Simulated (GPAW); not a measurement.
**A GW run on SnO (honeycomb monolayer) in GPAW, with inputs changed**

What do changed inputs do to GW on SnO (honeycomb monolayer)?

Method: LDA and many-body steps on it, plane waves, in GPAW 26.7.0.

**1. The structure**

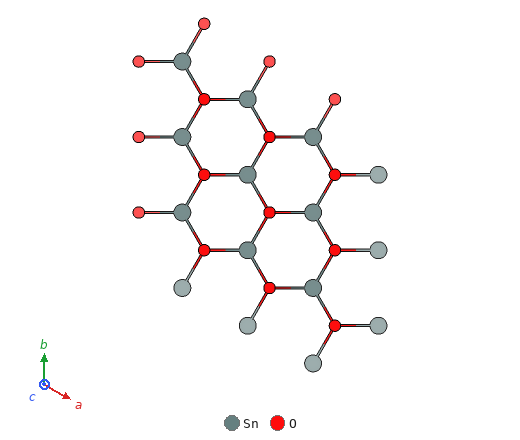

The cell as given, from above (tin teal, oxygen red). 3×3×1 cells are drawn. Some periodic images of atoms are drawn too.

The cell holds 2 atoms: 1 Sn and 1 O. Its edges and angles: a = 3.227 Å, b = 3.227 Å, c = 11.400 Å, α = 90.0°, β = 90.0°, γ = 120.0°. Vacuum lies along c.

Structure file:

```xyz
2
Lattice="3.2274 0.0000 0.0000 -1.6137 2.7950 0.0000 0.0000 0.0000 11.4000" Properties=species:S:1:pos:R:3
Sn    0.0000    1.8634    5.1891
O     1.6137    0.9317    6.2111
```

The structure was relaxed with LDA. The runs that relaxed it are not among those shown.

**2. Base**

This step: GPAW 26.7.0; G0W0 on LDA, plane waves, PAW.

G0W0 replaces the xc potential by the self-energy, built once from these orbitals. Only a window of levels is corrected, while the sums run over the empty bands that the input names.

Input file run.py:

```python
import json
import numpy as np
from gpaw.mpi import world
from gpaw.response.g0w0 import G0W0

gw = G0W0('full.gpw',
    filename='gw',
    kpts=[0, 9, 18],
    bands=(8, 12),
    ecut=24,
    nbands=27,
    truncation='2D',
    integrate_gamma='sphere',
    q0_correction=True,
    frequencies={'type': 'nonlinear', 'domega0': 0.15, 'omega2': 15.0},
    eta=0.1,
    nblocksmax=True)
gw.calculate()
res = {mode: {k: v for k, v in r.items() if k != 'sigma_eskwn'}
       for mode, r in gw.all_results.items()}

if world.rank == 0:
    with open('result.json', 'w') as f:
        json.dump(res, f, default=lambda x: x.tolist())
```

The run is started by

```bash
$ mpirun -n 4 gpaw python run.py
```

Numbers of over 12 decimals in the logs are rounded to 6 here.

Output:

```text
Using integrator: PointIntegrator
NonLinearFrequencyDescriptor(from 0.000 to 42.251 eV, 131 points)
Nonperiodic BCs:  [False False  True]
Using integrator: PointIntegrator
NonLinearFrequencyDescriptor(from 0.000 to 42.251 eV, 131 points)
Nonperiodic BCs:  [False False  True]
Applying analytical 2D correction to W:
    Evaluating Gamma point contribution to W on a 11x11x1 grid
  ___  _ _ _
 |   || | | |
 | | || | | |
 |__ ||_____|
 |___|

BZ k-points: Symmetries present (total): 6

  [... matrices ...]
144 k-points: 12 x 12 x 1 Monkhorst-Pack grid + [1/24,1/24,0.000000]
19 k-points in the irreducible part of the Brillouin zone
       k-points in crystal coordinates                weights
   0:    -0.00000000   -0.00000000    0.00000000          1/144
   1:     0.08333333   -0.00000000    0.00000000          6/144
   2:     0.16666667   -0.08333333    0.00000000          6/144
   3:     0.16666667   -0.00000000    0.00000000          6/144
   4:     0.25000000   -0.08333333    0.00000000         12/144
   5:     0.25000000   -0.00000000    0.00000000          6/144
   6:     0.33333333   -0.16666667    0.00000000          6/144
   7:     0.33333333   -0.08333333    0.00000000         12/144
   8:     0.33333333   -0.00000000    0.00000000          6/144
   9:     0.33333333    0.33333333    0.00000000          2/144
          ...
  18:     0.50000000    0.50000000    0.00000000          3/144

Distributing spins, k-points and bands (1 x 3 x 4) over 1 process
Number of blocks: 4

Quasi particle states:
k-points (IBZ indices): [0, 9, 18]
Band range: (8, 12)
  [... matrices ...]
Computational parameters:
Plane wave cut-off: 24 eV
Number of bands: 27
Coulomb cutoff: 2D
Broadening: 0.1 eV

fxc modes: GW
Kernel: RPA
Using full-frequency real axis integration
Summing all q:

Calculating screened Coulomb potential
2D Coulomb truncation
NonLinearFrequencyDescriptor(from 0.000 to 42.251 eV, 131 points)
Removing empty qpoint cache files...

Calculating chi0 body with:
    Ground state adapter containing:
    Number of spins: 1
    Number of kpoints: 144
    Number of irreducible kpoints: 19
    Number of completely occupied states: 10
    Number of partially occupied states: 10
    Occupied states memory: 4.2724609375 M / cpu

    Linear response parametrization:
    q_c: [-2.0816681711721685e-17, -2.0816681711721685e-17, 0.0]
    Number of frequency points: 131
    Planewave cutoff: 24.0
    Number of bands: 27
    Number of planewaves: 39
    Broadening (eta): 0.1
    comm.size: 4
    kncomm.size: 1
    blockcomm.size: 4

    Memory estimate of potentially large arrays:
        chi0_wGG: 0.760082 M / cpu
Integrating chi0 body.

Symmetries of q_c:
    Direct symmetries (Uq -> q): 6
    Indirect symmetries (TUq -> q): 6
In total 12 allowed symmetries.

  [... matrices ...]
19 groups of equivalent kpoints. 86.805556% reduction.

Integral kind: spectral function
Integrating chi0 head and wings.

Symmetries of q_c:
    Direct symmetries (Uq -> q): 6
    Indirect symmetries (TUq -> q): 6
In total 12 allowed symmetries.

  [... matrices ...]
19 groups of equivalent kpoints. 86.805556% reduction.

Integral kind: spectral function wings

Calculating chi0 body with:
    Ground state adapter containing:
    Number of spins: 1
    Number of kpoints: 144
    Number of irreducible kpoints: 19
    Number of completely occupied states: 10
    Number of partially occupied states: 10
[... the further q-points ...]

Results:
f:      Occupation numbers
eps:     KS-eigenvalues [eV]
vxc:     KS vxc [eV]
exx:     Exact exchange [eV]
sigma:   Self-energies [eV]
dsigma:  Self-energy derivatives
Z:       Renormalization factors
qp:      QP-energies [eV]

k-point 0 (0): (-0.000, -0.000, 0.000)                GW
band       f     eps     vxc     exx   sigma  dsigma       Z      qp
                                                                   GW
   8   1.000  -4.907 -21.064 -25.748   4.192  -0.450   0.689  -5.246
   9   1.000  -3.806 -17.593 -22.013   3.747  -0.506   0.664  -4.254
  10   0.000  -0.458 -11.437  -7.220  -2.318  -0.283   0.779   1.022
  11   0.000   3.251  -3.472  -1.614  -1.430  -0.192   0.839   3.610

k-point 1 (9): (0.333, 0.333, 0.000)                GW
band       f     eps     vxc     exx   sigma  dsigma       Z      qp
                                                                   GW
   8   1.000  -5.520 -18.810 -24.321   4.733  -0.509   0.663  -6.036
   9   1.000  -2.119 -16.275 -17.679   1.672  -0.348   0.742  -1.920
[...]
k-point 2 (18): (0.500, 0.500, 0.000)                GW
band       f     eps     vxc     exx   sigma  dsigma       Z      qp
                                                                   GW
[...]
9   1.000  -2.685 -15.845 -17.825   2.024  -0.394   0.718  -2.654
  10   0.000  -0.643 -14.657 -11.396  -1.430  -0.334   0.750   0.730
  11   0.000   3.677 -13.822  -8.339  -2.904  -0.354   0.739   5.582
```

Run time: 1.8 min. Hardware: 4 MPI ranks of Arm Neoverse V1, shared host; peak memory 2.3 GiB; 7.1 min of CPU time.

This step gave:

```yaml
g0w0_gap_on_the_points_computed: 2.650 eV
least_direct_g0w0_gap_on_the_computed_points: 3.384 eV
z_at_the_valence_top: 0.7417
z_at_the_conduction_bottom: 0.7498
starting_gap_on_the_mesh: 1.476 eV
k_of_the_valence_top: 0.3333, 0.3333, 0
k_of_the_conduction_bottom: 0.5, 0.5, 0
```

The gap on the mesh goes from 1.48 eV to 2.65 eV, a correction of +1.17 eV.

**3. Unknown treatment of q = 0**

run.py, as its differences from that of step 2:

```diff
@@ -9,6 +9,6 @@
     bands=(8, 12),
-    ecut=24,
-    nbands=27,
+    ecut=32,
+    nbands=42,
     truncation='2D',
-    integrate_gamma='sphere',
+    integrate_gamma='analytic',
     q0_correction=True,
```

The run is started by

```bash
$ mpirun -n 4 gpaw python run.py
```

Output:

```text

--- the script ended with ---
KeyError: 'analytic'
```

It took 12 s on 4 MPI ranks; peak memory 0.48 GiB.

The run stopped with an error after 12 s.

The fault put into this input: unknown treatment of q = 0.

**4. The runs together**

Times are wall times on 4 MPI ranks of Arm Neoverse V1, shared host, good to a factor of about two.

| run | mesh | bands | screening cutoff (eV) | DFT gap (eV) | gap on the mesh (eV) | direct (eV) | time |
| --- | --- | --- | --- | --- | --- | --- | --- |
| base | 12×12×1 | 27 | 24 | 1.476 | 2.650 | 3.384 | 1.8 min |

**5. Outcome**

- base: 2.650 eV
- known limits: not at the basis limit; no spin-orbit coupling

Bands and cutoff are finite, so the gap is not at the basis limit. The miss can reach some tenths of an eV and take either sign; the mesh is an error of its own. These stock PAW sets were not made for GW. In the G0W0 run levels were corrected at 3 k points alone, so a gap called «on the mesh» is the least over those, and an edge elsewhere would be missed. Mesh or cutoff lie under what a gap needs, so these runs test behaviour and cost; their gaps are not to be quoted. The many-body steps are scalar-relativistic: spin-orbit coupling is not in them.

[Paths, hosts, dates, memory and timing lines, banners, echoed tables and standing remarks are left out of the program output.]

[Logs are printed without paths, hosts, clocks, repeated set-up lines and the standing remarks that a program may print on its own settings, such as how far it seeks lower states.]

[Runs of the session that timed out or met a known fault of the program may be left out.]

[Hosts, paths, dates, database ids (printed as entryN), source tags and the programs' standing remarks are cut or masked in the printed files.]
